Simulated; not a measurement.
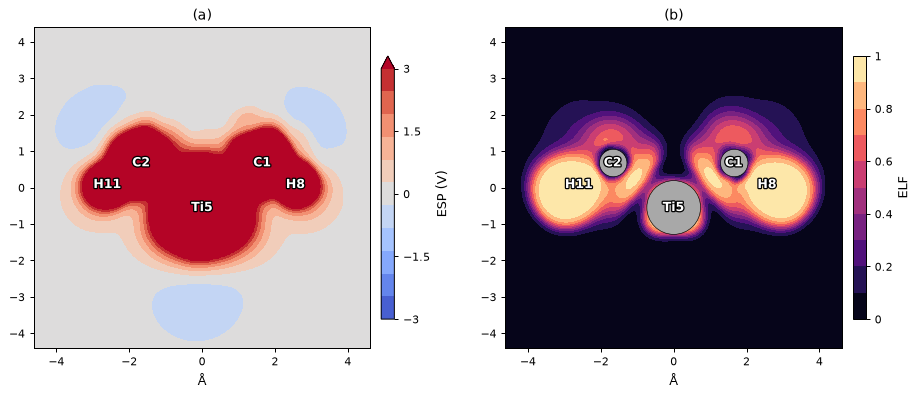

*C$_{3}$H$_{10}$OTi. (a) molecular electrostatic potential; (b) electron localisation function on the plane of atoms C1, Ti5 and C2. Grey discs cover the atomic cores in the ELF map.*

Geometry: PBE0-D4/def2-SVP.

These are results of an electronic-structure code, isolated molecule in a Gaussian basis; Kohn-Sham density functional theory, functional PBE0, not measurements.

Input

```
crystal:
  periodic: [false, false, false]
  atoms:
    - {symbol: C, position_ang: [-1.811061, 0.651303, 0.234322]}
    - {symbol: C, position_ang: [1.055783, -0.326353, 1.599211]}
    - {symbol: C, position_ang: [0.308545, -1.244146, -1.517607]}
    - {symbol: O, position_ang: [0.974886, 1.743718, -0.768797]}
    - {symbol: Ti, position_ang: [0.181857, 0.299898, -0.159733]}
    - {symbol: H, position_ang: [-2.224631, -0.238190, 0.743093]}
    - {symbol: H, position_ang: [-1.953699, 1.531598, 0.883392]}
    - {symbol: H, position_ang: [-2.362224, 0.808803, -0.709145]}
    - {symbol: H, position_ang: [0.937097, 0.432523, 2.391505]}
    - {symbol: H, position_ang: [0.555450, -1.258011, 1.919720]}
    - {symbol: H, position_ang: [2.130842, -0.528238, 1.455968]}
    - {symbol: H, position_ang: [-0.304173, -2.086538, -1.149600]}
    - {symbol: H, position_ang: [1.356166, -1.578123, -1.614235]}
    - {symbol: H, position_ang: [-0.059429, -0.936014, -2.510637]}
    - {symbol: H, position_ang: [1.192793, 2.677070, -0.767957]}
basis:
  gaussian:
    orbitals: def2-SVPD
hamiltonian:
  xc: pbe0
output: {forces: true, orbitals: {seedname: orbitals}}
```

Command:

```sh
dft run input.yaml --threads 2 --pin off --max-ram 6090MiB --events-out events.jsonl --progress --plain --runs-dir runs
```

### Read the bonding off the picture.

The plane passes through C, Ti and H nuclei. C–Ti (2.06 Å): the ELF peaks at about 0.95 in the valence shell of C, 0.7 Å from its nucleus, and is about 0.60 at the midpoint. C–H (1.10 Å): the ELF climbs to about 1 towards the hydrogen, as it does in any bond to H; an ordinary covalent bond to hydrogen. Outside the dense part of the molecule the potential is most negative (−0.5 V) near C1.

The run behind this (15 atoms in its input) took 8.7 s of wall time on 2 threads of Arm Neoverse V2. The host was shared, and the program was a development build.
